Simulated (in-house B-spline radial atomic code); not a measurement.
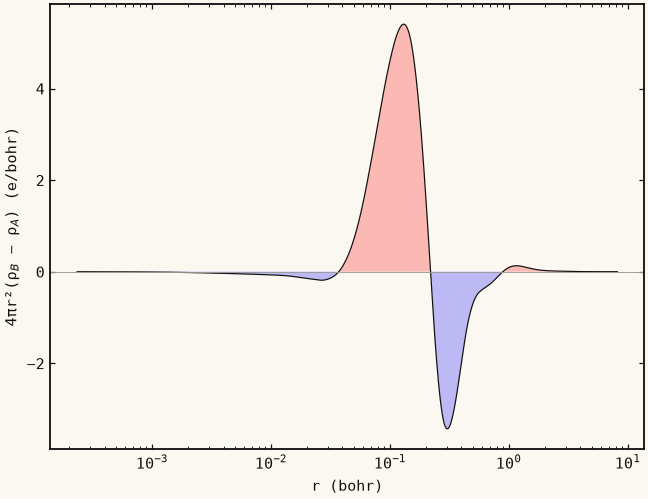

At²⁺ (Z = 85, 83 electrons) was computed in two configurations: [Ar] 3d9 4s2 4p6 4d10 4f14 5s2 5p6 5d10 6s2 6p4 (3d3/2: 4, 3d5/2: 5, 6p1/2: 1.3333, 6p3/2: 2.6667); [Xe] 4f13 5d10 6s2 6p4 (4f5/2: 6, 4f7/2: 7, 6p1/2: 1.3333, 6p3/2: 2.6667). All numbers are computed, not measured: Dirac-Hartree-Fock, average of configuration, Fermi nucleus, basis-set limit (an in-house B-spline radial code).

The plot shows the radial density of run B less that of run A; on the logarithmic r axis, areas aren't charges.

### Assign A and B and describe the change of the density.

A is [Ar] 3d9 4s2 4p6 4d10 4f14 5s2 5p6 5d10 6s2 6p4 (3d3/2: 4, 3d5/2: 5, 6p1/2: 1.3333, 6p3/2: 2.6667); B is [Xe] 4f13 5d10 6s2 6p4 (4f5/2: 6, 4f7/2: 7, 6p1/2: 1.3333, 6p3/2: 2.6667). B holds 0.70 electrons more than A where the difference is positive (most at r = 0.13 bohr) and 0.70 electrons fewer where it is negative (most at r = 0.30 bohr), with no net change. The energy of B less that of A is −2587 eV.

Two timed runs behind this took 1.6 s of wall time each, on one thread (processor not recorded).
